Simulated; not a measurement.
# Cost against accuracy for a junction: linear K chain

Aim: which of lead length, box width, cutoff and smearing moves the conductance, and what does each cost?

Main program and level: unnamed code; DFT PBE, plane waves, PAW; relaxation of a chain's period, in the first sound run; inputs show where later runs differ.

### 1. Set-up

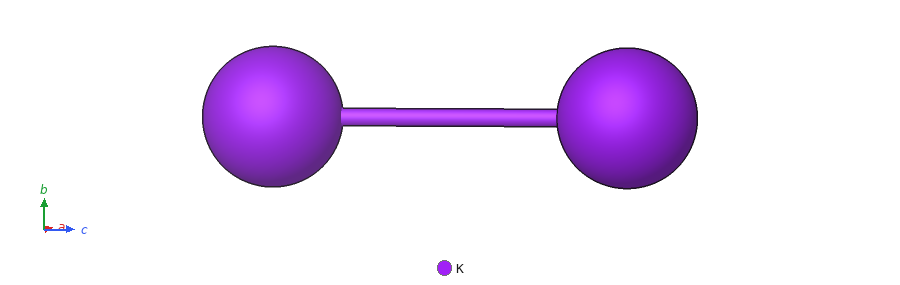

Start, viewed from the side, with the c axis across the page; potassium purple. Some periodic images of atoms are drawn too.

The cell holds 1 atom: 1 K. Cell: a = 7.500 Å, b = 7.500 Å, c = 3.776 Å, α = 90.0°, β = 90.0°, γ = 90.0°. Vacuum lies along a and b. The structure's axis is c.

### 2. The relaxed wire

Band widths follow the bond lengths, so the chain is relaxed first. The atoms and the third cell vector are free; the box across stays fixed as vacuum. Moments are seeded so that a magnetic state can form if it lies lower. A Fermi-Dirac smearing is set since the result may be a metal. The pressure printed is a third of the stress's trace over the whole box, vacuum included; only the stress along the axis is relaxed.

Contents of input.yaml:

```yaml
crystal:
  lattice:
    - [7.5, 0.0, 0.0]
    - [0.0, 7.5, 0.0]
    - [0.0, 0.0, 3.7758]
  atoms:
    - { symbol: K, position: [0.5, 0.5, 0.0], spin: 0.5 }
magnetization:
  spin_polarized: true
kpoints:
  mp_grid: { grid: [1, 1, 22] }
scf:
  occupations: { method: fermi_dirac, width: 0.05 }
hamiltonian:
  xc: pbe
relax:
  cell: { fix: [a, b, alpha, beta, gamma] }
  max_steps: 60
```

Run with:

```console
> dft run input.yaml --threads 4 --pin off --max-ram 8192MiB --backend cpu --events-out ev --progress --plain --runs-dir out
```

Numbers of over 12 decimals in the logs are rounded to 6 here.

The log of the run:

```text
Engine: dft, aarch64-unknown-linux-gnu
Pseudopotentials: kind: paw
Pseudopotential: K, paw, valence charge 9, recommended cutoff 420 eV (normal), K.paw
Functional definition: PBE
  parameter kappa = 0.804
  parameter beta = 0.066725
  exchange = pbe_x(kappa = kappa, mu = beta*pi^2/3)
  correlation = pbe_c(beta = beta)
Crystal: 1 atoms, lattice volume = 212.389 Å³
Basis set: ecut = 420 eV, 4149 PW (Γ), exchange–correlation on 108×108×54 points (8 copies of the dense FFT grid, shifted against one another)
Bands: 9, of which v1, the nominal top of the filled ones, is band 5 counted from 1 (4 counted from 0)
Symmetry: 16 space group operations
Space group: P4/mmm (ITA 123), of the structure as read, at distance tolerance 6.0e-5 Å
Magnetic group: BNS 123.339 (UNI 999), of the structure as read, at distance tolerance 6.0e-5 Å
k-points: 12 of 22
Non-local potential: K, projectors of the file, l = 0: 3, l = 1: 2, l = 2: 2
PAW form: soft (Blöchl's): semilocal exchange-correlation on the pseudo side does not see the compensation charge
PAW one-centre angular grid: K, 110 points (default); XC on 64 Gauss nodes
Initial density: superposition of atomic densities (neutral atoms: chi_scale 0, normalization atom)
Starting moments: Σ|m| = 0.5 μB on 1 of 1 site
Initial wavefunctions: pseudopotential atomic-orbital guess
Functional: x = pbe(κ = 0.804, μ = 0.219515), c = pbe(β = 0.066725)
iter 1 solved again at ethr=2.47e-4 eV; its pass at ethr=3.10e-3 eV (dr2=2.22e-2 eV) is discarded
SCF iter   1: F=—  HF=-1537.465848 eV  |F-HF|=—  |Δ(HF+E_count)|=         —  Δρ=8.11e-3 (↑8.11e-3 ↓6.50e-3)  dr2=2.16e-2  dr2_m=1.03e-1  M=0.018 μB ∫|m|=0.029 μB  β_m=0.30  ethr=2.47e-4  ⟨swp⟩=1.0  Hψ=2079  notcnv=0
preconditioner: auto → none  [insulator: Δε(μ)=0.191 eV  Ē_g=2.931 eV  σ=0.050 eV  W_gap=0.74  n_scr=8 (ndim 8)  ℏωp=2.5 eV  f_vac=0.389  D(μ)=0.52/eV (n_scr^D=0)  ε∞_Penn≈1.8]
SCF iter   2: F=—  HF=-1537.491163 eV  |F-HF|=—  |Δ(HF+E_count)|=   2.53e-2  Δρ=5.53e-3 (↑5.53e-3 ↓4.87e-3)  dr2=8.03e-3  dr2_m=5.23e-2  M=0.013 μB ∫|m|=0.021 μB  β_m=0.30  ethr=2.41e-4  ⟨swp⟩=2.6  Hψ=365  notcnv=0
SCF iter   3: F=—  HF=-1537.507746 eV  |F-HF|=—  |Δ(HF+E_count)|=   1.66e-2  Δρ=3.84e-3 (↑3.55e-3 ↓3.84e-3)  dr2=1.02e-3  dr2_m=2.64e-2  M=0.009 μB ∫|m|=0.015 μB  β_m=0.30  ethr=8.92e-5  ⟨swp⟩=2.6  Hψ=421  notcnv=0
SCF iter   4: F=—  HF=-1537.515462 eV  |F-HF|=—  |Δ(HF+E_count)|=   7.72e-3  Δρ=2.62e-3 (↑2.62e-3 ↓2.62e-3)  dr2=2.29e-5  dr2_m=1.34e-2  M=0.006 μB ∫|m|=0.011 μB  β_m=0.30  ethr=1.14e-5  ⟨swp⟩=2.5  Hψ=382  notcnv=0
SCF iter   5: F=—  HF=-1537.518806 eV  |F-HF|=—  |Δ(HF+E_count)|=   3.34e-3  Δρ=1.88e-3 (↑1.88e-3 ↓1.86e-3)  dr2=9.91e-6  dr2_m=6.79e-3  M=0.005 μB ∫|m|=0.009 μB  β_m=0.30  ethr=2.54e-7  ⟨swp⟩=2.0  Hψ=326  notcnv=0
SCF iter   6: F=—  HF=-1537.520501 eV  |F-HF|=—  |Δ(HF+E_count)|=   1.69e-3  Δρ=1.33e-3 (↑1.33e-3 ↓1.33e-3)  dr2=5.79e-7  dr2_m=3.45e-3  M=0.003 μB ∫|m|=0.006 μB  β_m=0.30  ethr=1.10e-7  ⟨swp⟩=2.0  Hψ=328  notcnv=0
Mixer restart at iter 6: flushing history
spin-set hold released at iteration 6 (site moments contracting): the magnetisation degrees of freedom join the quasi-Newton model from the next iteration; the mixer history was flushed
SCF iter   7: F=—  HF=-1537.521343 eV  |F-HF|=—  |Δ(HF+E_count)|=   8.42e-4  Δρ=9.49e-4 (↑9.49e-4 ↓9.49e-4)  dr2=3.40e-7  dr2_m=1.75e-3  M=0.002 μB ∫|m|=0.005 μB  β_m=0.65  ethr=6.43e-9  ⟨swp⟩=2.9  Hψ=394  notcnv=0
SCF iter   8: F=—  HF=-1537.522203 eV  |F-HF|=—  |Δ(HF+E_count)|=   8.60e-4  Δρ=1.37e-5 (↑1.36e-5 ↓1.37e-5)  dr2=8.21e-9  dr2_m=3.62e-7  M=0.000 μB ∫|m|=0.001 μB  β_m=0.82  ethr=3.78e-9  ⟨swp⟩=3.0  Hψ=437  notcnv=0
SCF iter   9: F=—  HF=-1537.522187 eV  |F-HF|=—  |Δ(HF+E_count)|=   1.59e-5  Δρ=4.25e-6 (↑4.09e-6 ↓4.25e-6)  dr2=7.38e-10  dr2_m=3.38e-8  M=0.000 μB ∫|m|=0.000 μB  β_m=0.91  ethr=9.12e-11  ⟨swp⟩=4.2  Hψ=594  notcnv=0
SCF iter  10: F=—  HF=-1537.522187 eV  |F-HF|=—  |Δ(HF+E_count)|=   2.19e-7  Δρ=5.95e-7 (↑5.95e-7 ↓5.07e-7)  dr2=2.35e-10  dr2_m=5.77e-10  M=0.000 μB ∫|m|=0.000 μB  β_m=0.96  ethr=8.20e-12  ⟨swp⟩=3.5  Hψ=544  notcnv=0
SCF iter  11: F=—  HF=-1537.522187 eV  |F-HF|=—  |Δ(HF+E_count)|=   1.33e-8  Δρ=2.25e-7 (↑1.89e-7 ↓2.25e-7)  dr2=1.11e-10  dr2_m=6.47e-11  M=0.000 μB ∫|m|=0.000 μB  β_m=0.94  ethr=2.61e-12  ⟨swp⟩=3.1  Hψ=452  notcnv=0
SCF iter  12: F=-1537.522187 eV  HF=-1537.522187 eV  |F-HF|=6.89e-11  |Δ(HF+E_count)|=   1.92e-9  Δρ=5.33e-8 (↑3.52e-8 ↓5.33e-8)  dr2=1.02e-11  dr2_m=1.12e-12  M=0.000 μB ∫|m|=0.000 μB  ethr=1.23e-12  ⟨swp⟩=2.5  Hψ=434  notcnv=0
WARN: the starting moments were not kept: the SCF closed with an absolute magnetisation of 3.6e-6 μB, where they sum to 0.5 μB in size (1 site). That is at most 0.1 of that sum. Measured as dr2_m measures the in/out step, that magnetisation stands 4.6e-13 eV from none, at or under the dr2_threshold of 1.0e-7 eV: it is no larger than a step whose dr2_m would equal this threshold. The system may hold no moment; this SC [...]
SCF 1 converged in 12 iterations: F = -1537.522187 eV  dr2 = 1.02e-11
  greatest PAW one-centre occupation: 0.988 electrons in one spin orbital (limit 2), on the K atom at site 0 (counted from 0), in its partial waves of l = 0
relax step   1: F+E_penalty+E_count = -1537.52218738 eV  Δ(F+E_penalty+E_count) = +0.000e0 eV  max|allowed force component| = 0.000e0 eV/Å  Δτ_max = 0.0000 Å  P = -0.156 GPa  Ω = 212.389 Å³  fix = [a, b, alpha, beta, gamma]  reactions: a -0.552, b -0.552 GPa  (12 SCF iters, dr2 threshold 1.00e-7 eV, accepted)
Crystal: 1 atoms, lattice volume = 214.455 Å³
Basis set: ecut = 420 eV, 4189 PW (Γ), exchange–correlation on 108×108×54 points (8 copies of the dense FFT grid, shifted against one another)
Initial density: handed on by an earlier stage of this run
Starting moments: Σ|m| = 0.5 μB on 1 of 1 site; this step starts from the density that it was given
Initial wavefunctions: those handed on with the density
iter 1 solved again at ethr=1.67e-7 eV; its pass at ethr=3.10e-3 eV (dr2=1.51e-5 eV) is discarded
SCF iter   1: F=—  HF=-1537.529943 eV  |F-HF|=—  |Δ(HF+E_count)|=         —  Δρ=7.43e-5 (↑7.43e-5 ↓5.27e-5)  dr2=4.21e-6  dr2_m=7.70e-6  M=-0.000 μB ∫|m|=0.001 μB  β_m=0.30  ethr=1.67e-7  ⟨swp⟩=3.2  Hψ=2263  notcnv=0
preconditioner: auto → none  [insulator: Δε(μ)=0.262 eV  Ē_g=2.907 eV  σ=0.050 eV  W_gap=0.86  n_scr=8 (ndim 8)  ℏωp=2.5 eV  f_vac=0.280  D(μ)=0.46/eV (n_scr^D=0)  ε∞_Penn≈1.8]
[...]
SCF iter   5: F=-1537.557747 eV  HF=-1537.557747 eV  |F-HF|=8.17e-9  |Δ(HF+E_count)|=   1.52e-7  Δρ=6.63e-7 (↑5.79e-7 ↓6.63e-7)  dr2=2.54e-10  dr2_m=7.55e-10  M=-0.000 μB ∫|m|=0.000 μB  β_m=0.84  ethr=2.04e-10  ⟨swp⟩=2.0  Hψ=678  notcnv=0
iter 6 did not close the SCF: its close was put off for a magnetic moment that had not settled (scf_convergence_deferred on its scf_iter line)
SCF iter   6: F=-1537.557747 eV  HF=-1537.557747 eV  |F-HF|=1.32e-9  |Δ(HF+E_count)|=   1.14e-8  Δρ=2.03e-7 (↑2.03e-7 ↓1.96e-7)  dr2=7.36e-12  dr2_m=8.13e-11  M=-0.000 μB ∫|m|=0.000 μB  β_m=0.92  ethr=2.83e-12  ⟨swp⟩=1.0  Hψ=654  notcnv=0
SCF iter   7: F=-1537.557747 eV  HF=-1537.557747 eV  |F-HF|=6.37e-11  |Δ(HF+E_count)|=   2.18e-9  Δρ=3.72e-8 (↑3.72e-8 ↓3.54e-8)  dr2=3.10e-13  dr2_m=2.62e-12  M=-0.000 μB ∫|m|=0.000 μB  ethr=1.00e-12  ⟨swp⟩=1.0  Hψ=642  notcnv=0
the starting moments were not kept: the SCF closed with an absolute magnetisation of 5.8e-6 μB, where they sum to 0.5 μB in size (1 site). That is at most 0.1 of that sum. Measured as dr2_m measures the in/out step, that magnetisation stands 1.2e-12 eV from none, at or under the dr2_threshold of 1.0e-7 eV: it is no larger than a step whose dr2_m would equal this threshold.
SCF 3 converged in 7 iterations: F = -1537.557747 eV  dr2 = 3.10e-13
relax step   3: F+E_penalty+E_count = -1537.55774688 eV  Δ(F+E_penalty+E_count) = -2.778e-2 eV  max|allowed force component| = 0.000e0 eV/Å  Δτ_max = 0.0000 Å  P = -0.245 GPa  Ω = 224.809 Å³  energy of the carried Pulay correction = -1.572e-5 eV  fix = [a, b, alpha, beta, gamma]  reactions: a -0.518, b -0.518 GPa  (7 SCF iters, dr2 threshold 1.00e-7 eV, accepted)
[...]
relax step   4: F+E_penalty+E_count = -1537.57019171 eV  Δ(F+E_penalty+E_count) = -1.244e-2 eV  max|allowed force component| = 0.000e0 eV/Å  Δτ_max = 0.0000 Å  P = -0.298 GPa  Ω = 235.092 Å³  energy of the carried Pulay correction = -2.837e-5 eV  fix = [a, b, alpha, beta, gamma]  reactions: a -0.495, b -0.495 GPa  (7 SCF iters, dr2 threshold 1.00e-7 eV, accepted)
[...]
relax step   5: F+E_penalty+E_count = -1537.57177733 eV  Δ(F+E_penalty+E_count) = -1.586e-3 eV  max|allowed force component| = 0.000e0 eV/Å  Δτ_max = 0.0000 Å  P = -0.316 GPa  Ω = 239.321 Å³  energy of the carried Pulay correction = -3.348e-5 eV  fix = [a, b, alpha, beta, gamma]  reactions: a -0.486, b -0.486 GPa  (7 SCF iters, dr2 threshold 2.31e-8 eV, accepted)
[...]
relax step   6: F+E_penalty+E_count = -1537.57190552 eV  Δ(F+E_penalty+E_count) = -1.282e-4 eV  max|allowed force component| = 0.000e0 eV/Å  Δτ_max = 0.0000 Å  P = -0.322 GPa  Ω = 240.859 Å³  energy of the carried Pulay correction = -3.533e-5 eV  fix = [a, b, alpha, beta, gamma]  reactions: a -0.483, b -0.483 GPa  (6 SCF iters, accepted)
Basis set: ecut = 420 eV, 4679 PW (Γ), exchange–correlation on 108×108×60 points (8 copies of the dense FFT grid, shifted against one another)
Initial wavefunctions: pseudopotential atomic-orbital guess (no wavefunctions were taken with the density)
iter 1 solved again at ethr=1.80e-7 eV; its pass at ethr=3.10e-3 eV (dr2=1.62e-5 eV) is discarded
SCF iter   1: F=—  HF=-1537.572139 eV  |F-HF|=—  |Δ(HF+E_count)|=         —  Δρ=1.33e-5 (↑1.33e-5 ↓1.33e-5)  dr2=2.42e-7  dr2_m=1.39e-12  M=-0.000 μB ∫|m|=0.000 μB  β_m=0.30  ethr=1.80e-7  ⟨swp⟩=3.6  Hψ=2434  notcnv=0
preconditioner: auto → none  [insulator: Δε(μ)=0.207 eV  Ē_g=2.801 eV  σ=0.050 eV  W_gap=0.78  n_scr=10 (ndim 8)  ℏωp=2.4 eV  f_vac=0.271  D(μ)=0.74/eV (n_scr^D=0)  ε∞_Penn≈1.7]
SCF iter   2: F=—  HF=-1537.572079 eV  |F-HF|=—  |Δ(HF+E_count)|=   5.98e-5  Δρ=9.12e-6 (↑9.12e-6 ↓9.12e-6)  dr2=1.05e-7  dr2_m=9.51e-13  M=-0.000 μB ∫|m|=0.000 μB  β_m=0.58  ethr=2.69e-9  ⟨swp⟩=2.2  Hψ=290  notcnv=0
SCF iter   3: F=—  HF=-1537.572087 eV  |F-HF|=—  |Δ(HF+E_count)|=   7.93e-6  Δρ=9.98e-7 (↑9.98e-7 ↓9.97e-7)  dr2=1.26e-9  dr2_m=1.70e-13  M=-0.000 μB ∫|m|=0.000 μB  β_m=0.62  ethr=1.17e-9  ⟨swp⟩=2.7  Hψ=318  notcnv=0
SCF iter   4: F=—  HF=-1537.572087 eV  |F-HF|=—  |Δ(HF+E_count)|=   9.97e-8  Δρ=1.08e-7 (↑1.06e-7 ↓1.08e-7)  dr2=5.81e-11  dr2_m=4.80e-14  M=-0.000 μB ∫|m|=0.000 μB  β_m=0.77  ethr=1.40e-11  ⟨swp⟩=2.2  Hψ=292  notcnv=0
SCF iter   5: F=-1537.572087 eV  HF=-1537.572087 eV  |F-HF|=4.55e-12  |Δ(HF+E_count)|=   3.28e-8  Δρ=9.52e-9 (↑7.94e-9 ↓9.52e-9)  dr2=1.57e-12  dr2_m=7.05e-15  M=-0.000 μB ∫|m|=0.000 μB  ethr=1.00e-12  ⟨swp⟩=5.3  Hψ=722  notcnv=0
the starting moments were not kept: the SCF closed with an absolute magnetisation of 3.4e-7 μB, where they sum to 0.5 μB in size (1 site). That is at most 0.1 of that sum. Measured as dr2_m measures the in/out step, that magnetisation stands 4.0e-15 eV from none, at or under the dr2_threshold of 1.0e-11 eV: it is no larger than a step whose dr2_m would equal this threshold.
SCF 7 converged in 5 iterations: F = -1537.572087 eV  dr2 = 1.57e-12
relax step   7: F+E_penalty+E_count = -1537.57208708 eV  Δ(F+E_penalty+E_count) = -1.816e-4 eV  max|allowed force component| = 0.000e0 eV/Å  Δτ_max = 0.0000 Å  P = -0.320 GPa  Ω = 240.859 Å³  fix = [a, b, alpha, beta, gamma]  reactions: a -0.483, b -0.483 GPa  stress off target by 6.60e-3 GPa on what of the cell is left free  SCF on the basis re-selected at this cell (its energy is not comparable with the rows above)  (5 SCF iters)
basis re-selected at this cell: Δ(F+E_penalty+E_count) = -1.816e-4 eV, ΔP = +0.002 GPa vs the last step (what re-selecting the basis moved, of the pressure what is left beyond the Pulay correction that the steps carried, after the strain that the cell walked since its last selection, with what the two solves' SCF thresholds leave and, on support functions, any second-order correction that the steps lacked; it is no measure of the basis error at this ecutwfc). The dense FFT grid was sized anew with the basis: this SCF ran on 54×54×30 points, the steps before it on 54×54×27, so part of this shift can come from that change (see relax.cell in the input reference). [rest of the remark cut]
SCF converged after 5 iterations
Magnetization: -0.0000 μB (4.5000 up, 4.5000 down)
Absolute magnetization: 0.0000 μB (∫|ρ↑−ρ↓|, with the PAW one-centre terms)
Spin contamination: 0.0000 ħ² per cell (⟨S²⟩ above its minimum at these occupations)
Per-site moments (μB) at R_I (Å): [(-7.472443810437848e-8, 1.766297)]
Free energy (F): -1537.572087 eV
Harris-Foulkes:  -1537.572087 eV  (|F-HF|=4.55e-12)
Internal energy: -1537.565360 eV  (E = F + TS)
E sigma→0 (E₀):  -1537.568724 eV
Entropy (-TS):   -0.006727 eV (-6.727 meV/atom)
Fermi energy:    -1.464893 eV
--- Per-component energies (eV) ---
  E_band       = -174.564898
  E_kinetic    = 250.894112
  E_local      = -1054.072980  (includes V_loc(G=0)·N_el)
  E_nonlocal   = 13.000047
  E_hartree    = 403.181809
  E_xc         = -132.871562
  E_vxc        = -161.873341  (∫ρ·V_xc dr)
  E_paw        = -781.826820  (= ΣΔE_a)
  E_vpaw       = -28.876369  (= ΣTr[D̂ρ^β])
  E_aug_tail   = -0.000003  (compensation charges beyond the density's cutoff)
  E_ewald      = -235.869963
  E_smearing   = -0.006727  (= −TS)
  E_closure    = -0.000000  (closes the sum)
  Σ components = -1537.572087   (vs F -1537.572087, Δ=0.00e0)
--- Forces (eV/Å), atoms counted from 1 ---
  atom   1  K      0.00000000     0.00000000     0.00000000
  max |Σ_I F_I| component: 0.00e0 eV/Å
--- Stress (GPa, compression-positive) ---
       -0.482883       0.000000       0.000000
        0.000000      -0.482883       0.000000
        0.000000       0.000000       0.006604
  P = ⅓ Tr σ = -0.3197 GPa (-3.197 kbar)
--- Relaxed structure (6 steps of the walk, 6 accepted, 1 SCFs on fresh bases) ---
  F+E_penalty+E_count = -1537.57208708 eV   max|allowed force component| = 0.000e0 eV/Å   (the final SCF, on the basis selected at the relaxed cell)
  cell:  # Å, volume = 240.8587 Å³
    - [7.5, 0.0, 0.0]
    - [0.0, 7.5, 0.0]
    - [0.0, 0.0, 4.281933]
  atoms:
    - { symbol: K, position: [0.5, 0.5, 0.0] }
```

Wall time 7.5 s (4 threads of Arm Neoverse V1, shared host); peak memory 0.42 GiB.

Step by step:

```csv
step,energy less that of the first step (eV),largest force component (eV/Å),pressure (GPa),volume (Å³)
1,0.0000,0.0000,-0.16,212.39
2,-0.0078,0.0000,-0.17,214.46
3,-0.0356,0.0000,-0.25,224.81
4,-0.0480,0.0000,-0.30,235.09
5,-0.0496,0.0000,-0.32,239.32
6,-0.0497,0.0000,-0.32,240.86
7*,-0.0499,0.0000,-0.32,240.86
```

Relaxation steps marked * repeat the geometry before them on a plane-wave basis chosen anew for their cell, so energy and pressure can jump there.

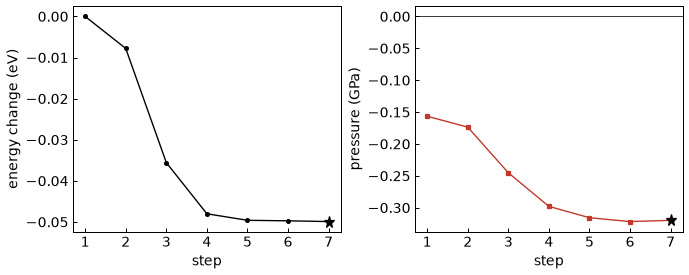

Energy and pressure along the relaxation. Stars mark steps on a basis chosen anew.

```csv
cell as run,before,after,change
c (Å),3.776,4.282,+13.4 %
```

The relaxed structure:

```
K
1.0
     7.50000    0.00000    0.00000
     0.00000    7.50000    0.00000
     0.00000    0.00000    4.28193
K
1
Direct
  0.50000 0.50000 0.00000
```

This step gave:

```
energy at zero smearing    : -1537.5687 eV
cell length along the wire : 4.282 Å
```

The cell's length comes to 4.282 Å with no moment. That is +13 % against the start, more than a small adjustment.

The cell grew by 13.4 % in its periodic edges.

(Continued in part 2 of 5.)

[Logs are printed without paths, hosts, clocks, repeated set-up lines and the standing remarks that a program may print on its own settings, such as how far it seeks lower states.]

[Hosts, paths, dates, database ids (printed as entryN), source tags and the programs' standing remarks are cut or masked in the printed files.]
